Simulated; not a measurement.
**Ge$_{8}$F: 5 runs along one coordinate**

System: Ge$_{8}$F (slab, 9 atoms in the cell).
Method: DFT PBE+D3(BJ), scalar-relativistic, plane waves, PAW, PAW set soft_1, spin-polarised.

The 5 runs differ only in the geometry, by a shift of atoms along one path in a fixed cell. The shift s is measured from run 3: F9 moves along the Cartesian direction (−0.50, 0.87, 0.00).

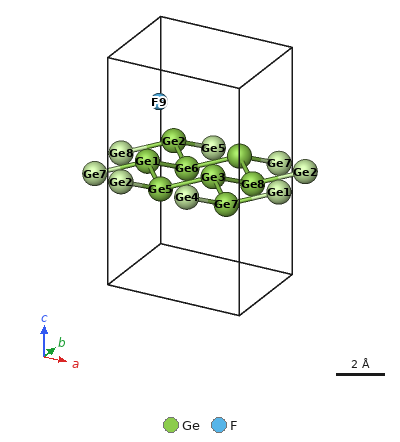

Figure 1. The structure of run 3 (ball-and-stick view of the cell of the calculation, with the vacuum cut short, seen slightly off an axis; neighbours outside the cell are drawn fainter; atoms are numbered from 1 in the order of the input). An atom can appear more than once, as a periodic image.

**Input of run 3**
```yaml
crystal:
  lattice:
    - [8.0453790286, 0.0, 0.0]
    - [-4.0226895143, 6.9675026219, 0.0]
    - [0.0, 0.0, 17.7842610465]
  atoms:
    - { symbol: Ge, position: [0.1666666667, 0.3333333333, 0.2633936285] }
    - { symbol: Ge, position: [0.1666666667, 0.8333333333, 0.2633936285] }
    - { symbol: Ge, position: [0.6666666667, 0.3333333333, 0.2633936285] }
    - { symbol: Ge, position: [0.6666666667, 0.8333333333, 0.2633936285] }
    - { symbol: Ge, position: [0.3333333333, 0.1666666667, 0.224917976] }
    - { symbol: Ge, position: [0.3333333333, 0.6666666667, 0.224917976] }
    - { symbol: Ge, position: [0.8333333333, 0.1666666667, 0.224917976] }
    - { symbol: Ge, position: [0.8333333333, 0.6666666667, 0.224917976] }
    - { symbol: F, position: [0.1666666667, 0.5555555556, 0.3870985153], spin: 1.0 }
basis:
  ecutwfc: 420
kpoints:
  mp_grid: { grid: [6, 6, 1] }
hamiltonian:
  xc: pbe
  pseudopotentials: { kind: paw, paw: { folder: soft_1 } }
  dispersion: d3bj
scf:
  occupations: { method: gaussian, width: 0.1 }
output:
  forces: true
  eigenvalues: true
  populations: true
magnetization:
  spin_polarized: true
efield:
  axis: 3
  dipole_correction: true
  ramp_width: 0.04
```

Command:
```bash
dft run input.yaml --threads 2 --pin off --max-ram 6144MiB --backend cpu --events-out ev --progress --plain --runs-dir out
```

Run 2 differs from it as follows:
```diff
-    - { symbol: F, position: [0.1666666667, 0.5555555556, 0.3870985153], spin: 1.0 }
+    - { symbol: F, position: [0.1666666667, 0.4444444444, 0.3870985153], spin: 1.0 }
```

**Results, with one run withheld**

| run | shift s of F9 (Å) | free energy per atom, from the lowest run given (meV) | force along the path (eV/Å) |
| --- | --- | --- | --- |
| 1 | −1.7879 | 0.00 | 0.000 |
| 2 | −0.8939 | ? | ? |
| 3 | 0.0000 | 105.01 | −0.268 |
| 4 | 0.8939 | 80.59 | 0.672 |
| 5 | 1.7879 | 12.70 | 0.487 |

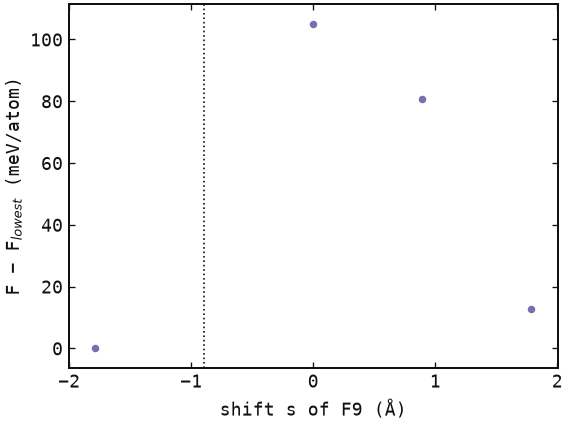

Figure 2. Free energy per atom of the runs given; the dotted line marks run 2.

Estimate the energy of run 2 from the others.

A quadratic polynomial in the coordinate, fitted to the 4 runs given, misses them by at most 1.71 meV per atom. With x = s − 0.2235, it reads F = 102.95 − 10.334 x − 30.531 x² (meV per atom). At run 2 it gives 76.38 meV per atom, and the run itself gives 44.12. The slope of the fit gives a force −dF/ds of −0.521 eV/Å along the path (summed over the atoms that move), and the printed forces give −0.732 eV/Å. The fit has no minimum inside this range. The fit misses that run by 32.26 meV per atom.

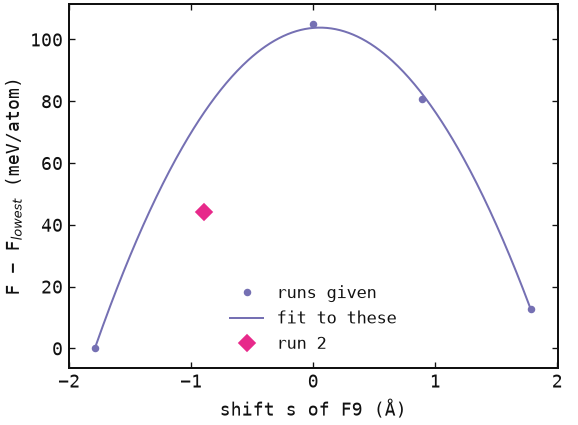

Figure 3. The fit and the withheld run.

**Output, shortened to warnings, some set-up lines, iterations and results (run 2)**
```
WARN: the starting moments were not kept: the SCF closed with an absolute magnetisation of 3.4e-5 μB, where they sum to 1 μB in size (1 site). That is at most 0.1 of that sum. Measured as dr2_m measures the in/out step, that magnetisation stands 3.4e-11 eV from none, at or under the dr2_threshold of 1.0e-7 eV: it is no larger than a step whose dr2_m would equal this threshold. The system may hold …
Basis set: ecut = 420 eV, 19589 PW (Γ), exchange–correlation on 108×108×240 points (8 copies of the dense FFT grid, shifted against one another)
Symmetry: 1 space group operations
k-points: 20 of 36 (time reversal used)
Initial density: superposition of atomic densities (neutral atoms: chi_scale 0, normalization atom)
[...]
SCF iter   1: F=—  HF=-35166.465491 eV  |F-HF|=—  |Δ(HF+E_count)|=         —  Δρ=2.26e-2 (↑7.08e-3 ↓2.26e-2)  dr2=8.21e0  dr2_m=1.11e0  M=0.029 μB ∫|m|=0.165 μB  β_m=0.30  …
SCF iter   2: F=—  HF=-35164.883424 eV  |F-HF|=—  |Δ(HF+E_count)|=    1.58e0  Δρ=1.23e-2 (↑6.22e-3 ↓1.23e-2)  dr2=2.45e0  dr2_m=5.09e-1  M=0.070 μB ∫|m|=0.185 μB  β_m=0.30  …
SCF iter   3: F=—  HF=-35164.477369 eV  |F-HF|=—  |Δ(HF+E_count)|=   4.06e-1  Δρ=8.93e-3 (↑8.93e-3 ↓4.34e-3)  dr2=1.18e0  dr2_m=1.05e-1  M=0.357 μB ∫|m|=0.449 μB  β_m=0.30  …
SCF iter   4: F=—  HF=-35164.490027 eV  |F-HF|=—  |Δ(HF+E_count)|=   1.27e-2  Δρ=6.07e-3 (↑3.68e-3 ↓6.07e-3)  dr2=4.41e-1  dr2_m=1.66e-1  M=0.129 μB ∫|m|=0.222 μB  β_m=0.30  …
SCF iter   5: F=—  HF=-35164.443407 eV  |F-HF|=—  |Δ(HF+E_count)|=   4.66e-2  Δρ=2.84e-3 (↑2.84e-3 ↓2.79e-3)  dr2=7.86e-3  dr2_m=7.00e-2  M=0.185 μB ∫|m|=0.261 μB  β_m=0.30  …
[... 10 lines ...]
SCF iter  16: F=—  HF=-35164.478304 eV  |F-HF|=—  |Δ(HF+E_count)|=   2.64e-6  Δρ=1.09e-6 (↑1.09e-6 ↓8.33e-7)  dr2=3.49e-8  dr2_m=3.18e-9  M=0.000 μB ∫|m|=0.000 μB  β_m=0.80  …
SCF iter  17: F=—  HF=-35164.478304 eV  |F-HF|=—  |Δ(HF+E_count)|=   2.56e-7  Δρ=5.16e-7 (↑5.16e-7 ↓3.93e-7)  dr2=4.90e-9  dr2_m=9.88e-10  M=0.000 μB ∫|m|=0.000 μB  β_m=0.77  …
SCF iter  18: F=—  HF=-35164.478304 eV  |F-HF|=—  |Δ(HF+E_count)|=   9.18e-8  Δρ=1.82e-7 (↑1.82e-7 ↓1.15e-7)  dr2=4.35e-10  dr2_m=1.57e-10  M=0.000 μB ∫|m|=0.000 μB  β_m=0.78 …
SCF iter  19: F=-35164.478304 eV  HF=-35164.478304 eV  |F-HF|=1.16e-10  |Δ(HF+E_count)|=   1.56e-8  Δρ=6.74e-8 (↑6.29e-8 ↓6.74e-8)  dr2=2.91e-11  dr2_m=3.44e-11  M=-0.000 μB …
SCF 1 converged in 19 iterations: F = -35164.478304 eV  dr2 = 2.91e-11
WARN: the starting moments were not kept: the SCF closed with an absolute magnetisation of 3.4e-5 μB, where they sum to 1 μB in size (1 site). That is at most 0.1 of that sum. Measured as dr2_m measures the in/out step, that magnetisation stands 3.4e-11 eV from none, at or under the dr2_threshold …
SCF converged after 19 iterations
Magnetization: -0.0000 μB (59.5000 up, 59.5000 down)
Absolute magnetization: 0.0000 μB (∫|ρ↑−ρ↓|, with the PAW one-centre terms)
Spin contamination: 0.0000 ħ² per cell (⟨S²⟩ above its minimum at these occupations)
Per-site moments (μB) at R_I (Å): [(-6.661210058148133e-7, 0.9795561543598302), (1.247180811705053e-6, 0.998746196593089), (8.266632567242156e-7, 0.9987461965930888), (1.1598030112161168e-6, 0.9987461965930893), (-1.4462510747734834e-6, 0.9987461965930888), (-2.310483237982085e-6, …
Free energy (F): -35164.478304 eV
Harris-Foulkes:  -35164.478304 eV  (|F-HF|=1.16e-10)
Internal energy: -35164.457716 eV  (E = F + TS)
E sigma→0 (E₀):  -35164.468010 eV
Entropy (-TS):   -0.020588 eV (-2.288 meV/atom)
Fermi energy:    -3.201130 eV
[...]
```

Warnings of the run: some starting moments were not kept.

Timing: 5 timed runs behind this (PBE+D3(BJ) single point; inputs of 9 atoms) took 25 s to 1.7 min of wall time each (median 76 s), on 2 threads of AMD EPYC 9R45 (Zen 5). The hosts were shared with other jobs. The program was a development build.
